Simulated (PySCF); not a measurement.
**Run report: SiNH2Cl, geometry relaxation**

SiNH2Cl, SMILES N[Si]Cl, computed with HF/STO-6G, RHF, dispersion D3(0) (PySCF 2.14.0).

The atoms were displaced at random from an optimised geometry. Figures and captions count atoms from 1; the log counts them from 0 in places.

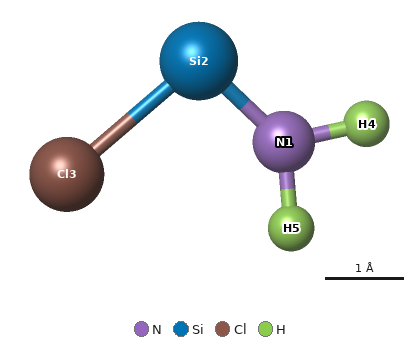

Figure 1. The input geometry (ball-and-stick view, seen on its broad side; atoms are numbered from 1 in the order of the input).

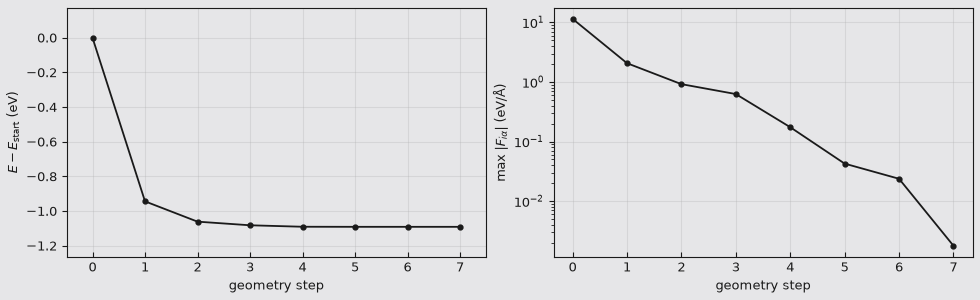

Figure 2. Progress of the relaxation, step by step (steps are counted from 0).

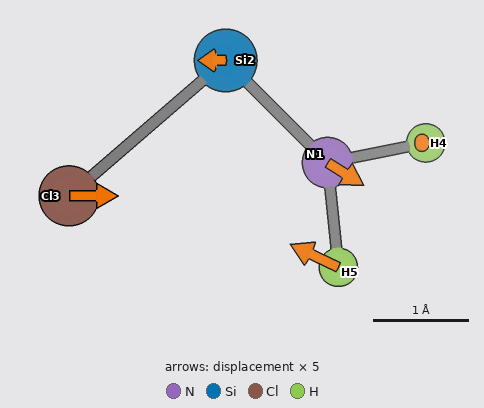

Figure 3. The starting structure with the displacements as orange arrows, magnified 5 times (ball-and-stick view, seen at a tilt). The two geometries are laid on each other by the best rigid fit. H5 moves most after the best rigid fit: 0.12 Å. Largest moves by element: H 0.12 Å, Cl 0.11 Å, N 0.09 Å, Si 0.06 Å. Distances before and after: N1–Si2 1.537 → 1.668 Å, Si2–Cl3 2.255 → 2.140 Å, N1–H5 1.119 → 1.015 Å, N1–H4 1.104 → 1.014 Å. Among the angles that change: H4–N1–H5 97.6° → 110.7°, Si2–N1–H5 137.5° → 126.9°, Si2–N1–H4 124.6° → 122.4°. The energy falls by 1.091 eV in 7 geometry steps. Largest force component: 11 eV/Å at the start, 0.0018 eV/Å at the end. (Atoms are counted from 1 in the order of the input.)

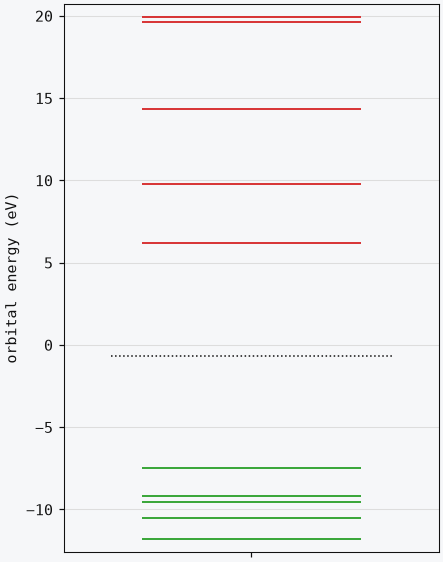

Figure 4. Orbital energies near the frontier; the dotted line parts filled from empty levels, and levels within 0.02 eV of each other stand side by side. Highest filled −7.50 eV, lowest empty 6.20 eV, 13.70 eV apart.

The input that produced these results follows, with the program's output.

## Input (input.py)
```python
from pyscf import gto
from pyscf.geomopt.geometric_solver import kernel as optimise

mol = gto.M(
    atom=[
    ('N', (-0.153115, 0.538219, -0.154026)),
    ('Si', (-0.122288, -0.226029, 1.179158)),
    ('Cl', (0.596162, -2.183378, 0.319826)),
    ('H', (-0.466630, 1.590596, -0.265807)),
    ('H', (0.172613, 0.368017, -1.211013)),
],
    charge=0,
    spin=0,
    max_memory=1860,
    basis='sto-6g',
    verbose=3,
)

hf = mol.RHF()
hf = hf.density_fit()
hf.disp = 'd3zero'
converged, mol_eq = optimise(hf, maxsteps=100)
print('converged:', converged)
print(mol_eq.tostring())

hf.reset(mol_eq)
mol = mol_eq
hf.kernel()
e_tot = hf.e_tot
print('E = %.10f Eh' % e_tot)
```

Launch command:
```bash
OMP_NUM_THREADS=1 python input.py
```

## What the program printed
```
#|     Arguments passed to driver run_optimizer():      |#
customengine              <pyscf.geomopt.geometric_solver.PySCFEngine object>
maxiter                   100
----------------------------------------------------------
Custom engine selected.
Bonds will be generated from interatomic distances less than 1.20 times sum of covalent radii
15 internal coordinates being used (instead of 15 Cartesians)
Internal coordinate system (atoms numbered from 1):
Distance 1-2
Distance 1-4
Distance 1-5
Distance 2-3
Angle 2-1-5
Angle 4-1-5
Angle 1-2-3
Out-of-Plane 1-2-4-5
Dihedral 4-1-2-3
Dihedral 5-1-2-3
Translation-X 1-5
Translation-Y 1-5
Translation-Z 1-5
Rotation-A 1-5
Rotation-B 1-5
Rotation-C 1-5
<class 'geometric.internal.Distance'> : 4
<class 'geometric.internal.Angle'> : 3
<class 'geometric.internal.OutOfPlane'> : 1
<class 'geometric.internal.Dihedral'> : 2
<class 'geometric.internal.TranslationX'> : 1
<class 'geometric.internal.TranslationY'> : 1
<class 'geometric.internal.TranslationZ'> : 1
<class 'geometric.internal.RotationA'> : 1
<class 'geometric.internal.RotationB'> : 1
<class 'geometric.internal.RotationC'> : 1
> ===== Optimization Info: ====
> Job type: Energy minimization
> Maximum number of optimization cycles: 100
> Initial / maximum trust radius (Angstrom): 0.100 / 0.300
> Convergence Criteria:
> Will converge when all 5 criteria are reached:
>  |Delta-E| < 1.00e-06
>  RMS-Grad  < 3.00e-04
>  Max-Grad  < 4.50e-04
>  RMS-Disp  < 1.20e-03
>  Max-Disp  < 1.80e-03
> === End Optimization Info ===

Geometry optimization cycle 1
Cartesian coordinates (Angstrom)
 Atom        New coordinates             dX        dY        dZ
   N  -0.153115   0.538219  -0.154026    0.000000  0.000000  0.000000
  Si  -0.122288  -0.226029   1.179158    0.000000  0.000000  0.000000
  Cl   0.596162  -2.183378   0.319826    0.000000  0.000000  0.000000
   H  -0.466630   1.590596  -0.265807    0.000000  0.000000  0.000000
   H   0.172613   0.368017  -1.211013    0.000000  0.000000  0.000000

WARN: Mole.unit (angstrom) is changed to Bohr

WARN: Even tempered Gaussians are generated as DF auxbasis for  Cl H Si N

converged SCF energy = -801.326248479002
--------------- DFRHF_Scanner gradients ---------------
         x                y                z
0 N    -0.0035132638    -0.1452504771     0.2229291263
1 Si    -0.0105395025     0.0939598214    -0.1007143905
2 Cl     0.0089280057    -0.0285859771    -0.0108209572
3 H    -0.0163001433     0.0696759194    -0.0263629342
4 H     0.0214249039     0.0102007134    -0.0850308444
----------------------------------------------
cycle 1: E = -801.326248479  dE = -801.326  norm(grad) = 0.323285
Step    0 : Gradient = 1.446e-01/2.661e-01 (rms/max) Energy = -801.3262484790
Hessian Eigenvalues: 2.30000e-02 2.96584e-02 5.00000e-02 ... 3.16573e-01 3.32682e-01 6.56181e-01

Geometry optimization cycle 2
Cartesian coordinates (Angstrom)
 Atom        New coordinates             dX        dY        dZ
   N  -0.132091   0.566930  -0.263782    0.021024  0.028711 -0.109756
  Si  -0.164093  -0.246849   1.161177   -0.041805 -0.020820 -0.017981
  Cl   0.602347  -2.079271   0.330898    0.006185  0.104107  0.011072
   H  -0.402486   1.512111  -0.182359    0.064144 -0.078485  0.083448
   H   0.123065   0.334502  -1.177796   -0.049548 -0.033515  0.033217

WARN: Even tempered Gaussians are generated as DF auxbasis for  Cl H Si N

converged SCF energy = -801.360933581285
--------------- DFRHF_Scanner gradients ---------------
         x                y                z
0 N     0.0079758926    -0.0020495174    -0.0376457566
1 Si    -0.0060173931     0.0236178804    -0.0081464716
2 Cl     0.0019550675    -0.0015874115    -0.0038322738
3 H     0.0090236128    -0.0347814183     0.0094381464
4 H    -0.0129371799     0.0148004668     0.0401863556
----------------------------------------------
cycle 2: E = -801.360933581  dE = -0.0346851  norm(grad) = 0.0744852
Step    1 : Displace = 9.873e-02/1.313e-01 (rms/max) Trust = 1.000e-01 (=) Grad = 3.331e-02/4.474e-02 (rms/max) E (change) = -801.3609335813 (-3.469e-02) Quality = 0.840
Hessian Eigenvalues: 2.30680e-02 2.95435e-02 5.00000e-02 ... 3.25768e-01 4.70132e-01 5.73687e-01

Geometry optimization cycle 3
Cartesian coordinates (Angstrom)
 Atom        New coordinates             dX        dY        dZ
   N  -0.141072   0.618320  -0.195948   -0.008981  0.051389  0.067834
  Si  -0.138366  -0.309698   1.191062    0.025727 -0.062850  0.029885
  Cl   0.602669  -2.092015   0.290095    0.000322 -0.012745 -0.040803
   H  -0.430129   1.586937  -0.298985   -0.027642  0.074825 -0.116626
   H   0.133640   0.283882  -1.118085    0.010575 -0.050621  0.059711

WARN: Even tempered Gaussians are generated as DF auxbasis for  Cl H Si N

converged SCF energy = -801.365237461988
--------------- DFRHF_Scanner gradients ---------------
         x                y                z
0 N    -0.0036272576     0.0036239950     0.0178805742
1 Si     0.0036769538    -0.0083510448    -0.0070095146
2 Cl    -0.0009195203     0.0007737298     0.0038737182
3 H     0.0013966147     0.0018269111    -0.0109688226
4 H    -0.0005267906     0.0021264089    -0.0037759553
----------------------------------------------
cycle 3: E = -801.365237462  dE = -0.00430388  norm(grad) = 0.0252885
Step    2 : Displace = 9.037e-02/1.419e-01 (rms/max) Trust = 1.414e-01 (+) Grad = 1.131e-02/1.860e-02 (rms/max) E (change) = -801.3652374620 (-4.304e-03) Quality = 0.592
Hessian Eigenvalues: 2.29956e-02 2.95558e-02 5.00000e-02 ... 3.26063e-01 5.03961e-01 5.71256e-01

Geometry optimization cycle 4
Cartesian coordinates (Angstrom)
 Atom        New coordinates             dX        dY        dZ
   N  -0.129879   0.598760  -0.222629    0.011193 -0.019560 -0.026681
  Si  -0.140898  -0.280777   1.193485   -0.002532  0.028921  0.002423
  Cl   0.590557  -2.076580   0.293466   -0.012112  0.015435  0.003371
   H  -0.446132   1.570720  -0.240639   -0.016004 -0.016217  0.058346
   H   0.153094   0.275303  -1.155545    0.019454 -0.008579 -0.037460

WARN: Even tempered Gaussians are generated as DF auxbasis for  Cl H Si N

converged SCF energy = -801.366006801717
--------------- DFRHF_Scanner gradients ---------------
         x                y                z
0 N     0.0005243492    -0.0047266858     0.0087843129
1 Si    -0.0004897799     0.0011914765     0.0006954823
2 Cl    -0.0004887823     0.0012774884    -0.0004060913
3 H    -0.0036790967     0.0078778838     0.0031172086
4 H     0.0041333098    -0.0056201629    -0.0121909126
----------------------------------------------
cycle 4: E = -801.366006802  dE = -0.00076934  norm(grad) = 0.0196612
Step    3 : Displace = 4.060e-02/6.257e-02 (rms/max) Trust = 1.414e-01 (=) Grad = 8.793e-03/1.405e-02 (rms/max) E (change) = -801.3660068017 (-7.693e-04) Quality = 0.588
Hessian Eigenvalues: 2.30882e-02 2.94875e-02 5.00000e-02 ... 3.84823e-01 4.65668e-01 5.75264e-01

Geometry optimization cycle 5
Cartesian coordinates (Angstrom)
 Atom        New coordinates             dX        dY        dZ
   N  -0.135845   0.601801  -0.220996   -0.005966  0.003041  0.001633
  Si  -0.142394  -0.283421   1.191284   -0.001496 -0.002644 -0.002201
  Cl   0.596122  -2.081322   0.291675    0.005565 -0.004742 -0.001791
   H  -0.435296   1.568930  -0.255533    0.010836 -0.001790 -0.014894
   H   0.144155   0.281438  -1.138293   -0.008939  0.006135  0.017252

WARN: Even tempered Gaussians are generated as DF auxbasis for  Cl H Si N

converged SCF energy = -801.3663192681
--------------- DFRHF_Scanner gradients ---------------
         x                y                z
0 N     0.0010444387    -0.0006357766    -0.0030382617
1 Si    -0.0003834426     0.0011424690    -0.0000381614
2 Cl     0.0002532805    -0.0006437791    -0.0004004998
3 H     0.0002298235    -0.0011889802     0.0000882393
4 H    -0.0011441000     0.0013260669     0.0033886835
----------------------------------------------
cycle 5: E = -801.366319268  dE = -0.000312466  norm(grad) = 0.00537063
Step    4 : Displace = 1.323e-02/2.039e-02 (rms/max) Trust = 1.414e-01 (=) Grad = 2.402e-03/3.815e-03 (rms/max) E (change) = -801.3663192681 (-3.125e-04) Quality = 0.835
Hessian Eigenvalues: 2.30062e-02 2.93140e-02 5.00000e-02 ... 3.78583e-01 5.52329e-01 5.81152e-01

Geometry optimization cycle 6
Cartesian coordinates (Angstrom)
 Atom        New coordinates             dX        dY        dZ
   N  -0.137819   0.602222  -0.219997   -0.001974  0.000421  0.000999
  Si  -0.142926  -0.285726   1.191549   -0.000532 -0.002305  0.000265
  Cl   0.597066  -2.080197   0.292328    0.000944  0.001125  0.000653
   H  -0.433601   1.571084  -0.255251    0.001695  0.002154  0.000282
   H   0.144022   0.280042  -1.140491   -0.000132 -0.001395 -0.002198

WARN: Even tempered Gaussians are generated as DF auxbasis for  Cl H Si N

converged SCF energy = -801.366335275395
--------------- DFRHF_Scanner gradients ---------------
         x                y                z
0 N    -0.0003065439     0.0008083308     0.0008292375
1 Si     0.0000213304    -0.0001169340    -0.0001998991
2 Cl    -0.0000144458     0.0000746935     0.0000756793
3 H     0.0001823458    -0.0005512294    -0.0000862395
4 H     0.0001173134    -0.0002148608    -0.0006187782
----------------------------------------------
cycle 6: E = -801.366335275  dE = -1.60073e-05  norm(grad) = 0.0015126
Step    5 : Displace = 2.353e-03/2.776e-03 (rms/max) Trust = 2.000e-01 (+) Grad = 6.765e-04/1.198e-03 (rms/max) E (change) = -801.3663352754 (-1.601e-05) Quality = 0.853
Hessian Eigenvalues: 2.32647e-02 2.87880e-02 5.00000e-02 ... 3.81502e-01 5.49510e-01 6.04380e-01

Geometry optimization cycle 7
Cartesian coordinates (Angstrom)
 Atom        New coordinates             dX        dY        dZ
   N  -0.138074   0.601706  -0.220521   -0.000255 -0.000516 -0.000523
  Si  -0.142177  -0.285387   1.191655    0.000749  0.000339  0.000106
  Cl   0.596598  -2.080524   0.292320   -0.000469 -0.000327 -0.000008
   H  -0.434415   1.571394  -0.255095   -0.000814  0.000310  0.000156
   H   0.144811   0.280235  -1.140222    0.000789  0.000193  0.000269

WARN: Even tempered Gaussians are generated as DF auxbasis for  Cl H Si N

converged SCF energy = -801.366336031247
--------------- DFRHF_Scanner gradients ---------------
         x                y                z
0 N     0.0001817094    -0.0004601385    -0.0000378141
1 Si     0.0000185271    -0.0000293025    -0.0000598867
2 Cl    -0.0000177789     0.0000276650     0.0000231483
3 H    -0.0001600341     0.0004615522    -0.0000081907
4 H    -0.0000224235     0.0000002238     0.0000827431
----------------------------------------------
cycle 7: E = -801.366336031  dE = -7.55852e-07  norm(grad) = 0.000706144
Step    6 : Displace = 7.908e-04/8.969e-04 (rms/max) Trust = 2.828e-01 (+) Grad = 3.158e-04/4.962e-04 (rms/max) E (change) = -801.3663360312 (-7.559e-07) Quality = 0.623
Hessian Eigenvalues: 2.30738e-02 2.76488e-02 5.00000e-02 ... 5.20330e-01 5.72817e-01 6.03450e-01

Geometry optimization cycle 8
Cartesian coordinates (Angstrom)
 Atom        New coordinates             dX        dY        dZ
   N  -0.138248   0.601698  -0.220544   -0.000175 -0.000008 -0.000023
  Si  -0.142243  -0.285228   1.191740   -0.000066  0.000159  0.000085
  Cl   0.596621  -2.080437   0.292262    0.000024  0.000087 -0.000058
   H  -0.434183   1.571038  -0.255032    0.000232 -0.000357  0.000063
   H   0.144795   0.280354  -1.140288   -0.000015  0.000119 -0.000066

WARN: Even tempered Gaussians are generated as DF auxbasis for  Cl H Si N

converged SCF energy = -801.366336246301
--------------- DFRHF_Scanner gradients ---------------
         x                y                z
0 N     0.0000112257     0.0000023363    -0.0000142706
1 Si    -0.0000097486     0.0000335284     0.0000035303
2 Cl     0.0000024678    -0.0000103956    -0.0000130815
3 H     0.0000021467    -0.0000347058     0.0000081740
4 H    -0.0000060916     0.0000092367     0.0000156478
----------------------------------------------
cycle 8: E = -801.366336246  dE = -2.15054e-07  norm(grad) = 5.91207e-05
Step    7 : Displace = 2.378e-04/4.285e-04 (rms/max) Trust = 2.828e-01 (=) Grad = 2.644e-05/3.572e-05 (rms/max) E (change) = -801.3663362463 (-2.151e-07) Quality = 0.930
Hessian Eigenvalues: 2.30738e-02 2.76488e-02 5.00000e-02 ... 5.20330e-01 5.72817e-01 6.03450e-01
Converged! =D

converged: True
N          -0.13824828        0.60169814       -0.22054353
Si         -0.14224283       -0.28522779        1.19173959
Cl          0.59662132       -2.08043710        0.29226167
H          -0.43418349        1.57103751       -0.25503221
H           0.14479527        0.28035424       -1.14028751

WARN: Even tempered Gaussians are generated as DF auxbasis for  Cl H Si N

converged SCF energy = -801.366336246322
E = -801.3663362463 Eh
```

## Trajectory as extended XYZ (Å, eV, eV/Å), 8 frames, from step=0 to step=7
```
5
Properties=species:S:1:pos:R:3:forces:R:3 step=0 energy=-21805.19806
N    -0.1531    0.5382   -0.1540    0.1807   7.4691 -11.4635
Si   -0.1223   -0.2260    1.1792    0.5420  -4.8316   5.1789
Cl    0.5962   -2.1834    0.3198   -0.4591   1.4700   0.5564
H    -0.4666    1.5906   -0.2658    0.8382  -3.5829   1.3556
H     0.1726    0.3680   -1.2110   -1.1017  -0.5245   4.3725
5
Properties=species:S:1:pos:R:3:forces:R:3 step=1 energy=-21806.14189
N    -0.1321    0.5669   -0.2638   -0.4101   0.1054   1.9358
Si   -0.1641   -0.2468    1.1612    0.3094  -1.2145   0.4189
Cl    0.6023   -2.0793    0.3309   -0.1005   0.0816   0.1971
H    -0.4025    1.5121   -0.1824   -0.4640   1.7885  -0.4853
H     0.1231    0.3345   -1.1778    0.6653  -0.7611  -2.0665
5
Properties=species:S:1:pos:R:3:forces:R:3 step=2 energy=-21806.25900
N    -0.1411    0.6183   -0.1959    0.1865  -0.1864  -0.9195
Si   -0.1384   -0.3097    1.1911   -0.1891   0.4294   0.3604
Cl    0.6027   -2.0920    0.2901    0.0473  -0.0398  -0.1992
H    -0.4301    1.5869   -0.2990   -0.0718  -0.0939   0.5640
H     0.1336    0.2839   -1.1181    0.0271  -0.1093   0.1942
5
Properties=species:S:1:pos:R:3:forces:R:3 step=3 energy=-21806.27994
N    -0.1299    0.5988   -0.2226   -0.0270   0.2431  -0.4517
Si   -0.1409   -0.2808    1.1935    0.0252  -0.0613  -0.0358
Cl    0.5906   -2.0766    0.2935    0.0251  -0.0657   0.0209
H    -0.4461    1.5707   -0.2406    0.1892  -0.4051  -0.1603
H     0.1531    0.2753   -1.1555   -0.2125   0.2890   0.6269
5
Properties=species:S:1:pos:R:3:forces:R:3 step=4 energy=-21806.28844
N    -0.1358    0.6018   -0.2210   -0.0537   0.0327   0.1562
Si   -0.1424   -0.2834    1.1913    0.0197  -0.0587   0.0020
Cl    0.5961   -2.0813    0.2917   -0.0130   0.0331   0.0206
H    -0.4353    1.5689   -0.2555   -0.0118   0.0611  -0.0045
H     0.1442    0.2814   -1.1383    0.0588  -0.0682  -0.1743
5
Properties=species:S:1:pos:R:3:forces:R:3 step=5 energy=-21806.28887
N    -0.1378    0.6022   -0.2200    0.0158  -0.0416  -0.0426
Si   -0.1429   -0.2857    1.1915   -0.0011   0.0060   0.0103
Cl    0.5971   -2.0802    0.2923    0.0007  -0.0038  -0.0039
H    -0.4336    1.5711   -0.2553   -0.0094   0.0283   0.0044
H     0.1440    0.2800   -1.1405   -0.0060   0.0110   0.0318
5
Properties=species:S:1:pos:R:3:forces:R:3 step=6 energy=-21806.28889
N    -0.1381    0.6017   -0.2205   -0.0093   0.0237   0.0019
Si   -0.1422   -0.2854    1.1917   -0.0010   0.0015   0.0031
Cl    0.5966   -2.0805    0.2923    0.0009  -0.0014  -0.0012
H    -0.4344    1.5714   -0.2551    0.0082  -0.0237   0.0004
H     0.1448    0.2802   -1.1402    0.0012   0.0000  -0.0043
5
Properties=species:S:1:pos:R:3:forces:R:3 step=7 energy=-21806.28890
N    -0.1382    0.6017   -0.2205   -0.0006  -0.0001   0.0007
Si   -0.1422   -0.2852    1.1917    0.0005  -0.0017  -0.0002
Cl    0.5966   -2.0804    0.2923   -0.0001   0.0005   0.0007
H    -0.4342    1.5710   -0.2550   -0.0001   0.0018  -0.0004
H     0.1448    0.2804   -1.1403    0.0003  -0.0005  -0.0008
```

## Summary

| quantity | value |
| --- | --- |
| outcome | converged |
| total energy | −801.366336 hartree |
| dispersion energy | −0.001582 hartree |
| basis functions | 25 |
| HOMO | −7.50 eV |
| LUMO | 6.20 eV |
| dipole moment | 4.03 D |
| hardware | 1 thread of Intel Xeon @ 2.50GHz (Skylake/Cascade Lake), 189 GiB of memory available, shared host |
| wall time | 9.6 s |
| peak memory | 0.15 GiB |
